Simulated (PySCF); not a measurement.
```xyz
13

C    -1.0151    1.7581    0.1075
C    -1.3357    0.5350   -0.2949
C    -0.4333   -0.6123   -0.2905
C    -0.8069   -1.8222   -0.7054
O     0.8302   -0.4018    0.1614
Al    2.3588   -0.1575    0.7101
Br    3.1286    1.8267    1.4338
H    -1.7251    2.5660    0.0813
H    -0.0308    2.0024    0.4795
H    -2.3272    0.3145   -0.6629
H    -1.8025   -2.0035   -1.0640
H    -0.1210   -2.6506   -0.6914
H     3.2756   -1.3543    0.7178
```

Geometry: GFN2-xTB.

These are results of CAM-B3LYP/def2-SVPD, SCF density, gas phase (PySCF), not measurements.

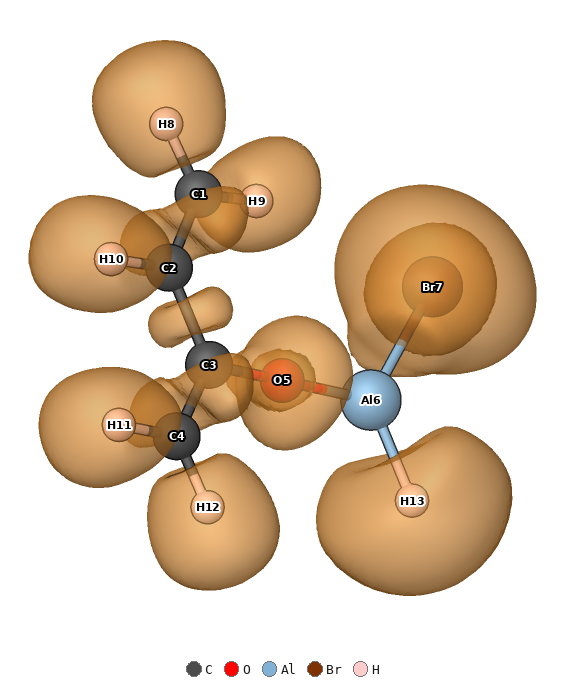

C₄H₆AlBrO. Isosurface of the electron localisation function at 0.75 (orange), seen at an oblique angle. Only the valence region is drawn (cores and ρ < 0.01 e/Å³ removed).

What do the ELF domains correspond to?

Answer. The ELF exceeds this value in three regions between bonded C–C atoms (shared pairs), six regions around hydrogen nuclei, one region on Br in which the atom's valence shell and bonds are merged and one region on O in which the atom's valence shell and bonds are merged.

Values along some short contacts:
C–C (1.33 Å): the ELF peaks at about 0.95 between the atoms; a short, multiple covalent bond. C–O (1.36 Å): the ELF peaks at about 0.90 between the atoms: a shared but strongly polarised pair.

Timing: the TDDFT CAM-B3LYP/def2-SVPD run behind this (13 atoms in its input) needed 1.8 min of wall time on one thread of Arm Neoverse N1, with a peak memory of 1.1 GiB. The host was shared with other jobs, which can slow a run.
